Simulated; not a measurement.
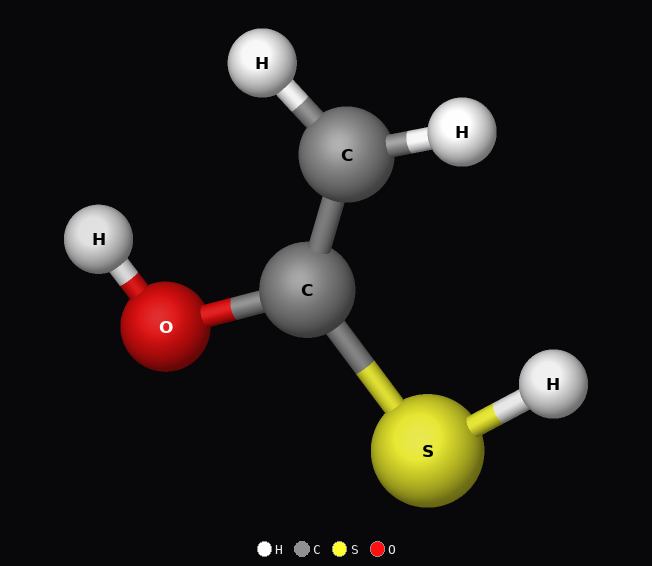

A ball-and-stick model of a molecule.

The computed structure is the end point of a PBE0-D4/def2-TZVP optimisation.

What is the molecular formula?

C2H4OS, 8 atoms: 2 carbon, 4 hydrogen, 1 oxygen and 1 sulfur.

How many bonds of each kind are drawn?

2 C–H, 1 C–O, 1 C–C, 1 O–H, 1 S–H, 1 C–S. Sticks follow a distance rule.

What is the point group of this geometry?

Cs.

How many atoms are distinct by symmetry?

8: 1 H, 1 C, 1 C, 1 S, 1 O, 1 H, 1 H, 1 H.

The parts below concern this one geometry. Atoms keep their numbers from picture to picture.

### Charges

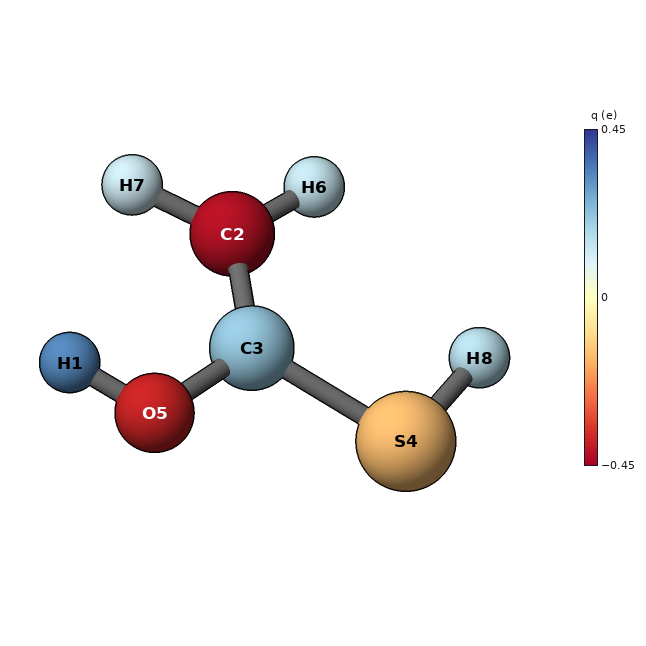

Atoms are coloured by their Mulliken charges. Properties computed with RKS PBE0-D4/def2-TZVP.

Give the Mulliken charges atom by atom.

| atom | value (e) |
| --- | --- |
| H1 | 0.32 |
| C2 | −0.41 |
| C3 | 0.21 |
| S4 | −0.15 |
| O5 | −0.38 |
| H6 | 0.13 |
| H7 | 0.12 |
| H8 | 0.15 |

### Electronic properties

Properties computed with RKS PBE0-D4/def2-TZVPP.

Estimate the dispersion correction.

−12.2 kJ/mol.

Give the HOMO energy (Kohn–Sham orbital) at this level.

−6.40 eV.

Give the HOMO–LUMO gap at this level.

6.61 eV.

### Dipole moment

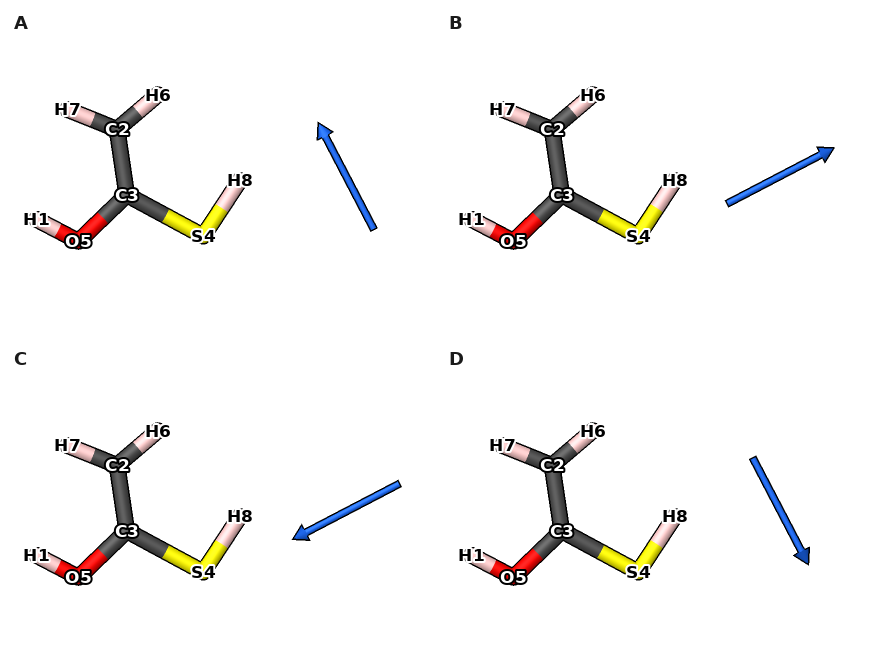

The same molecule four times, each with an arrow. Level of theory: RKS PBE0-D4/def2-TZVP.

Which arrow points along the dipole moment, from the negative to the positive end?

A. The dipole moment is 1.72 D; it points from the side of S4 to the side of H7 (the outermost atoms at the two ends).

Mulliken values depend strongly on the basis set and can even reverse the polarity of a bond.

Wall-clock times with 8 atoms in the input: PBE0-D4/def2-TZVPP, 4.5 s; PBE0-D4/def2-TZVP, 58 s; PBE0-D4/def2-TZVP vibrational analysis, 2.7 min. They ran on 2 threads of Arm Neoverse N1. Launch command: `dft run in.yaml --threads 2 --pin off --events-out ev --progress --plain --max-ram 4352MiB`. The times give a sense of scale, and aren't a controlled comparison. The hosts were shared with other jobs. The program was a development build.
